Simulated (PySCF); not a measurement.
Single-point calculation of C$_{2}$H$_{8}$N$_{2}$

- system: C$_{2}$H$_{8}$N$_{2}$, multiplicity 3
- method: B2PLYP/6-31G*, UKS (PySCF 2.14.0)

The geometry is that of the parent species in another charge or spin state. The geometry comes from this level: PBE0-D4/def2-TZVP.

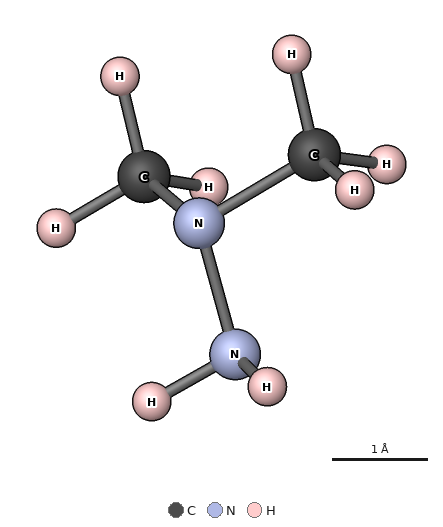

Figure 1. The input geometry (ball-and-stick view, seen at a tilt).

The input (job.py):
```python
from pyscf import gto, dft, mp

mol = gto.M(
    atom=[
    ('C', (-0.549700, 1.026070, -0.590450)),
    ('N', (0.254390, -0.153100, -0.366640)),
    ('C', (0.946400, -0.058140, 0.898070)),
    ('N', (-0.661470, -1.274130, -0.262710)),
    ('H', (-1.058670, 0.950230, -1.555230)),
    ('H', (-1.310520, 1.170400, 0.194300)),
    ('H', (0.103620, 1.899360, -0.624140)),
    ('H', (1.610560, 0.807290, 0.874430)),
    ('H', (1.561150, -0.949160, 1.052020)),
    ('H', (0.253000, 0.037910, 1.749780)),
    ('H', (-1.081640, -1.360410, -1.185440)),
    ('H', (-0.067120, -2.096310, -0.183980)),
],
    verbose=3,
    max_memory=1860,
    spin=2,
    basis='6-31g*',
)

mf = dft.UKS(mol, xc='0.53*HF + 0.47*B88, 0.73*LYP')
mf.conv_tol = 1e-10
mf.grids.level = 5
mf.kernel()
if not mf.converged:
    mf = mf.newton().run(mf.mo_coeff, mf.mo_occ)

pt = mp.MP2(mf, frozen=4).run()
etot = mf.e_tot + 0.27 * pt.e_corr
print('PT2 part  %.8f' % (0.27 * pt.e_corr))
print(f'total energy: {etot:.8f} hartree')
```

Command:
```bash
OMP_NUM_THREADS=1 python job.py
```

Log:
```
WARN: HOMO 0.0770693810476528 >= LUMO -0.214718848688143

WARN: HOMO -0.00627324029395915 >= LUMO -0.171058939833621

WARN: HOMO 0.000378110946195775 >= LUMO -0.102296232288714

WARN: HOMO 0.00362668938456867 >= LUMO -0.0917038812377267

WARN: HOMO 0.000187244452165114 >= LUMO -0.0920722684015214

WARN: HOMO -0.00117404174698343 >= LUMO -0.088681846777678

WARN: HOMO -0.00217971460358202 >= LUMO -0.0869008211172573

WARN: HOMO -0.00327917136890044 >= LUMO -0.0867841767310353

WARN: HOMO -0.00362262048817241 >= LUMO -0.0863346029221974

WARN: HOMO -0.00407049590848496 >= LUMO -0.0862453969776316

WARN: HOMO -0.00406808648238988 >= LUMO -0.0862289425228084

WARN: HOMO -0.00409197905237679 >= LUMO -0.0862221942538532

WARN: HOMO -0.00411479948994131 >= LUMO -0.0862016644026977

WARN: HOMO -0.0041075625179956 >= LUMO -0.0862159509399025

WARN: HOMO -0.00410888803645415 >= LUMO -0.0862120283851366

WARN: HOMO -0.0041103024888498 >= LUMO -0.0862126473311702

WARN: HOMO -0.00411040474498892 >= LUMO -0.0862135433056879

WARN: HOMO -0.00411084752191027 >= LUMO -0.0862134976044233

WARN: HOMO -0.00411087554741263 >= LUMO -0.0862137478790435

converged SCF energy = -189.812566274908  <S^2> = 2.0123524  2S+1 = 3.0082237
E(UMP2) = -190.551532883733  E_corr = -0.738966608825363
E(SCS-UMP2) = -190.534122490163  E_corr = -0.72155621525531
PT2 part  -0.19952098
total energy: -190.01208726 hartree
```

Key numbers:

| quantity | value |
| --- | --- |
| outcome | converged |
| total energy | −190.012087 hartree |
| SCF energy | −189.812566 hartree |
| basis functions | 72 |
| ⟨S²⟩ | 2.012 |
| dipole moment | 2.69 D |
| hardware | 1 thread of Arm Neoverse V1, 24 GiB of memory available, shared host |
| wall time | 83 s |
| peak memory | 0.38 GiB |
